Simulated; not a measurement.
# Relaxation around an O vacancy in Cu₂O

An O vacancy in Cu₂O, a crystal with space group Pn3̄m: neutral, in a supercell of 95 atoms. The atoms were relaxed with PBEsol.

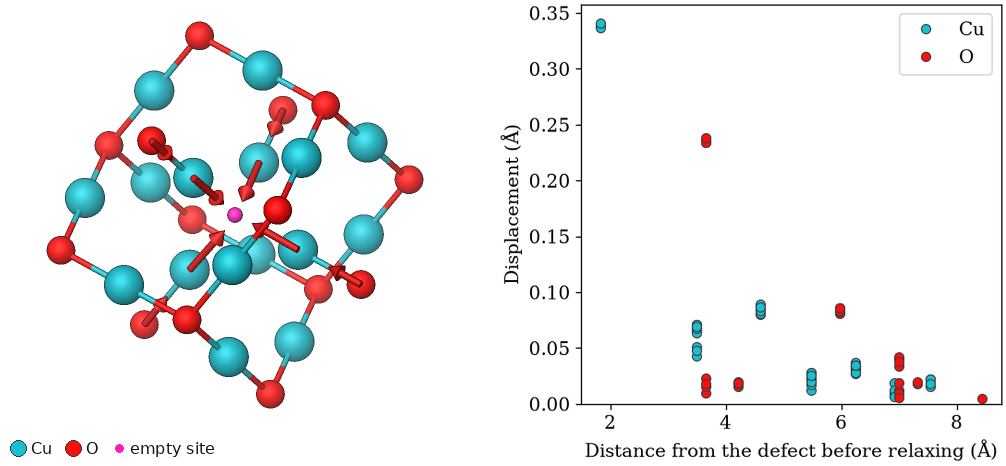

Left: the surroundings of the defect before relaxing, with arrows 4 times as long as the displacements. Right: how far each atom moves.

The nearest neighbours of the empty site are four Cu. Their distance from it shrinks from 1.83 to 1.49 Å on average. The largest displacement is 0.34 Å; beyond 6.0 Å, half the shortest distance between a defect and its periodic image, no atom moves by more than 0.05 Å.

Run time: 8.4 s on 1 × NVIDIA GB200 (shared by up to 2 runs) with 32 threads of Arm Neoverse V2, shared host (relaxation of atoms, PBEsol, Cu64O31, 95 atoms, k-mesh 1×1×1, cutoff 420 eV).
